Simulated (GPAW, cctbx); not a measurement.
# Spherical atoms fitted to a bonded crystal: NbB₂

NbB₂ (space group P6/mmm, No. 191); a = 3.100 Å and c = 3.339 Å. X-ray intensities were simulated from a density by PBE in GPAW (a 550 eV cutoff and 9 × 9 × 7 k-points), with known thermal motion and noise (60,000 counts for the strongest reflection, and 1 % on top), and then refined in cctbx with spherical atoms, as is usual. The goodness of fit tells how far the misfit exceeds the noise, for three ranges of the data; d is the spacing of the reflecting planes.

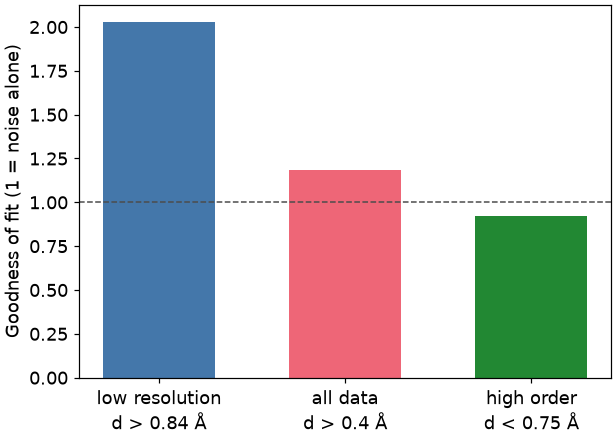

With the low-resolution data alone the goodness of fit is 2.0, with the high-order data 0.9. The shared and shifted outer electrons show at low angles; at high angles the cores do nearly all of the scattering, and they stay spherical. In all three fits the displacement parameters stay within 5 % or three standard uncertainties of the true ones.

Run times and hardware (NbB2), on shared hosts:

| program | run | level | atoms | k-mesh | cutoff | hardware | runs | wall time |
| --- | --- | --- | --- | --- | --- | --- | --- | --- |
| GPAW | SCF and density | PBE | 3 | 9×9×7 | 550 eV | 4 MPI ranks of Arm Neoverse N1 | 1 | 12 s |
| cctbx | simulated reflections | – | – | – | – | 1 thread of Arm Neoverse N1 | 1 | 0.39 s |
| cctbx | refinement | – | – | – | – | 1 thread of Arm Neoverse N1 | 3 | 0.52 to 0.57 s each |

Each time is that of one step. Some steps read the files of earlier runs, which need not all be listed here.
